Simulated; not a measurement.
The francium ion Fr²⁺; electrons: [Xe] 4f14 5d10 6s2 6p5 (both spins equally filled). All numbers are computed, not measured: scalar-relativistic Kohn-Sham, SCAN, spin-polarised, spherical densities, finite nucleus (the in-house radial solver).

Wanted: the electron density ρ(r) on a logarithmic scale.

The density falls from 1.8×10⁶ electrons/bohr³ at the inner end (r = 0.00058 bohr) to 0.001 at r = 3.95 bohr, a common measure of the size of an atom or ion. The steps in the slope mark the shells; the radial density has its minima at 0.019, 0.081 and 0.23 bohr.

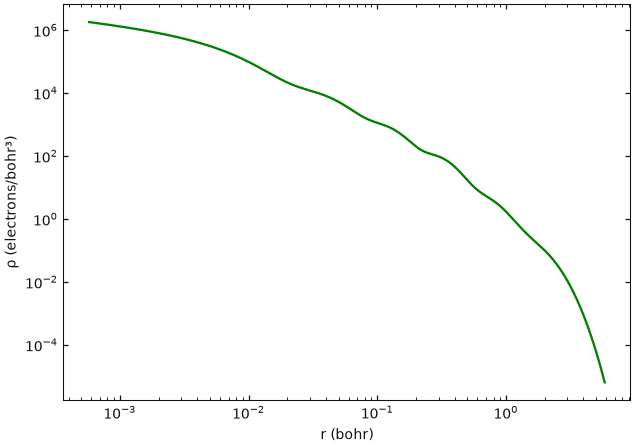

Timing: the run behind this took 0.4 s of wall time on one thread of Arm Neoverse N1. The host was shared with other jobs, which can slow a run.
